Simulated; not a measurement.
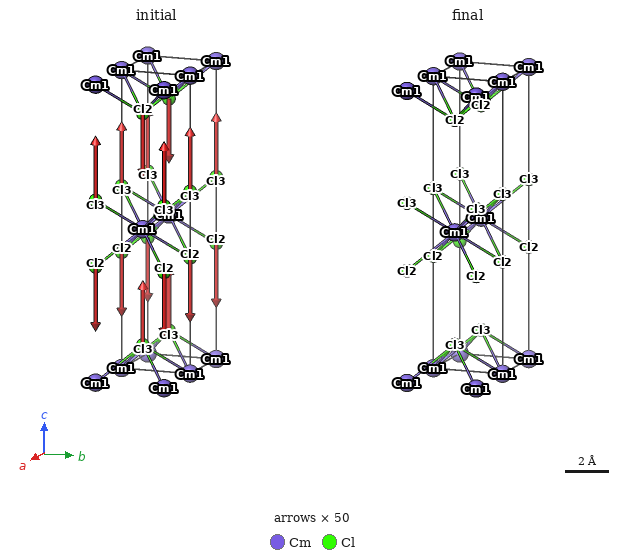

The structure of solid CmCl₂ (built on the MoSi2 type) before (left) and after (right) a relaxation, at one scale. The red arrows give the displacements (the part carried along by the change of the cell is left out), magnified 50 times.

Style: ball-and-stick. Shown: the conventional cell (2 times the calculation's cell), repeated 2 × 1 × 1 with one cell outlined, slightly off an axis. Lengths and directions refer to the drawn axes.

Case: volume 28.260 Å^3/atom.

Theory: DFT PBE+U, scalar-relativistic, plane waves, PAW. Set-up: plane-wave cutoff 420 eV; k-point mesh 12 × 12 × 12; occupations gaussian; smearing width 0.05 eV; U Cm 4.0 eV; collinear spin; cell relaxed at fixed volume; force threshold 0.04 eV/Å; at most 40 steps.

### What changed between the two?

The energy falls by 6.1 meV per atom in 2 accepted moves (3 points after the start). The largest force component goes from 0.26 to 0.023 eV/Å. The pressure goes from 1.86 to 0.03 GPa. The SCF was repeated once at an unchanged geometry on a basis and grid sized afresh for the cell, which shifted the energy by less than 0.05 meV per atom at most. The largest moves relative to the cell, 0.063 Å, are those of Cl2 and Cl3. Cl2 goes along −c. Cm stays in place. The drawn cell changes at constant volume: a = b 3.441 → 3.476 Å (+1.0 %), c 14.322 → 14.036 Å (−2.0 %). Some distances before and after: Cm1–Cl2 2.909 → 2.947 Å. The space group stays I4/mmm (No. 139). The run may lie on a higher electronic state than the lowest, so the end point isn't shown to be the ground-state structure.

Time and hardware: the PBE+U fixed-volume relaxation behind this (3 atoms in its input) needed 2.4 min of wall time on 2 threads (processor not recorded). The program was a development build.
